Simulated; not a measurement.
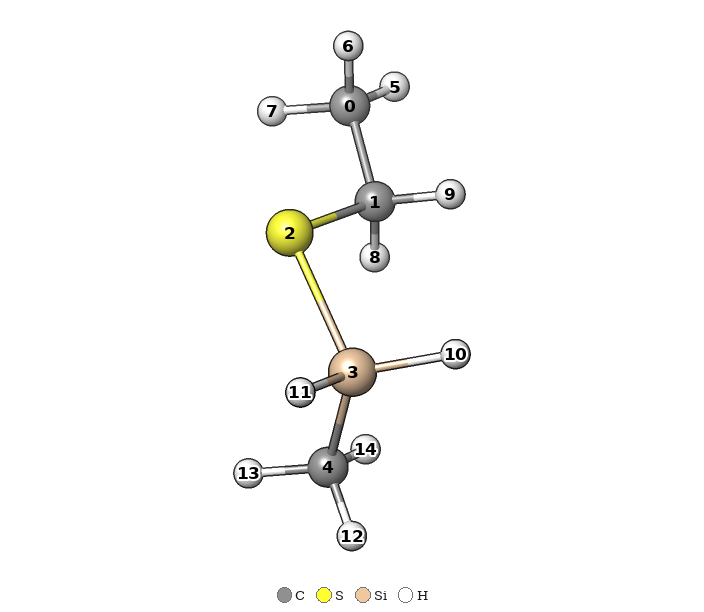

Starting geometry of the run. Atoms are numbered from 0, in the order of the input.

Input file:

```yaml
crystal:
  periodic: [false, false, false]
  atoms:
    - {symbol: C, position_ang: [-0.697700, 0.570700, 2.565000]}
    - {symbol: C, position_ang: [-0.080700, 0.055400, 1.308100]}
    - {symbol: S, position_ang: [-1.350300, -0.238000, 0.003900]}
    - {symbol: Si, position_ang: [-0.090800, -1.027500, -1.614600]}
    - {symbol: C, position_ang: [0.889200, 0.291400, -2.338200]}
    - {symbol: H, position_ang: [0.004100, 0.810200, 3.329200]}
    - {symbol: H, position_ang: [-1.457300, -0.081400, 2.964900]}
    - {symbol: H, position_ang: [-1.205700, 1.586700, 2.342600]}
    - {symbol: H, position_ang: [0.674500, 0.787500, 0.987000]}
    - {symbol: H, position_ang: [0.433500, -0.878600, 1.578100]}
    - {symbol: H, position_ang: [0.666100, -2.138500, -1.057800]}
    - {symbol: H, position_ang: [-1.076800, -1.567400, -2.616100]}
    - {symbol: H, position_ang: [1.433300, -0.048000, -3.175700]}
    - {symbol: H, position_ang: [0.254800, 1.142500, -2.673800]}
    - {symbol: H, position_ang: [1.581900, 0.684200, -1.573200]}
basis:
  gaussian: {orbitals: def2-SVP}
hamiltonian: {xc: pbe, dispersion: d4}
relax: {f_tol: 0.03, max_steps: 200}
```

Command:

```sh
dft run in.yaml --threads 2 --pin off --events-out ev --progress --plain --max-ram 22528MiB --backend cpu
```

Result (its end):

```
1455 factors; their error is unknown
mean field -21966.25971366 eV, -807.2451552113 hartree, gradient 1.9e-5 eV, S^2 0.000000; 1 other end points of the search recorded, 0 dependent functions left out
the calculation of the forces begins
reference -21966.25975385 eV, -807.2451566883 hartree; 29, 29 occupied and 99, 99 virtual orbitals, 1455 factors
Total energy: -21966.59353251 eV, -807.2574228277 hartree
Atom 0 at    -0.732374     0.586886     2.594025 Å, force    -0.003769    -0.000579    -0.028736 eV/Å
Atom 1 at    -0.086270     0.122814     1.292412 Å, force    -0.023888    -0.000397    -0.003994 eV/Å
Atom 2 at    -1.402516    -0.249480     0.038410 Å, force     0.016620     0.012666     0.025307 eV/Å
Atom 3 at    -0.183617    -1.015665    -1.568095 Å, force     0.001134     0.004489    -0.006475 eV/Å
Atom 4 at     0.945670     0.290469    -2.335018 Å, force    -0.010822    -0.024653     0.016622 eV/Å
Atom 5 at     0.046578     0.802906     3.353905 Å, force    -0.000654     0.002786     0.002473 eV/Å
Atom 6 at    -1.408225    -0.190709     3.004328 Å, force     0.006980     0.011530    -0.002801 eV/Å
Atom 7 at    -1.327387     1.510553     2.440427 Å, force     0.008361    -0.022641     0.004178 eV/Å
Atom 8 at     0.587465     0.906564     0.887456 Å, force    -0.005659    -0.014746     0.007449 eV/Å
Atom 9 at     0.515861    -0.796011     1.454774 Å, force    -0.001160     0.015937    -0.003812 eV/Å
Atom 10 at     0.654757    -2.166065    -1.065966 Å, force     0.002216    -0.006218    -0.000076 eV/Å
Atom 11 at    -1.173795    -1.524011    -2.579927 Å, force     0.000870     0.002022     0.004028 eV/Å
Atom 12 at     1.519743    -0.148351    -3.177243 Å, force     0.007302     0.009015    -0.008342 eV/Å
Atom 13 at     0.349475     1.142460    -2.717762 Å, force     0.005816     0.005452    -0.000860 eV/Å
Atom 14 at     1.672734     0.676840    -1.592327 Å, force    -0.003348     0.005337    -0.004961 eV/Å
Dipole moment:     0.358139     0.136278     0.064725 e Å
```

Timing: the run behind this (15 atoms in its input) took 20 s of wall time on 2 threads of AMD EPYC 7R13. The host was shared with other jobs. The program was a development build.
